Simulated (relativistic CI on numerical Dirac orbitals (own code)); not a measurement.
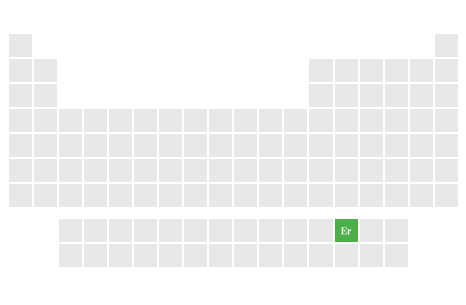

*The place of erbium in the periodic table.*

## Relativistic CI calculation, with input and output: Er

Er. Level asked for: Dirac-Coulomb-Breit CI, KLI orbitals optimised for each configuration, model QED (radiative potential, 1s self-energy scaled to tabulated hydrogen-like ionisation energies), numerical settings as typed (relativistic CI on numerical Dirac orbitals, in-house).

## Input
```
atom Er  Z=68  charge=0  electrons=68
nucleus A=166  rms_radius_fm=5.2516
hamiltonian dirac-coulomb  breit=on  qed=on  c_scale=1
orbitals kli  potential=per-configuration
slater_scale 1
correlation none
mixing on
grid step=0.0125 r_max=323.6
scf mixing=0.4 start=green max_iterations=82 tolerance=2e-08 node_fill=0.05
configurations
  [Xe] 4f12 6s2
  [Xe] 4f12 6s 6p
  [Xe] 4f11 6s2 6p
  [Xe] 4f12 6s 7p
  [Xe] 4f12 2d2
end
```

Hardware: 1 CPU thread, shared host.

Launched within a batch (the task file carries these settings):
```bash
python <driver script> task.json out
```

The program writes its results to a structured record and prints no log; tables and figures of this report are taken from that record.

## What the run reported

| quantity | value |
| --- | --- |
| outcome | refused by the program |

## Diagnosis

One thing in this input was made wrong on purpose: configuration. The program refused the input; the driver noted: configuration [Xe] 4f12 2d2: l must be smaller than n.
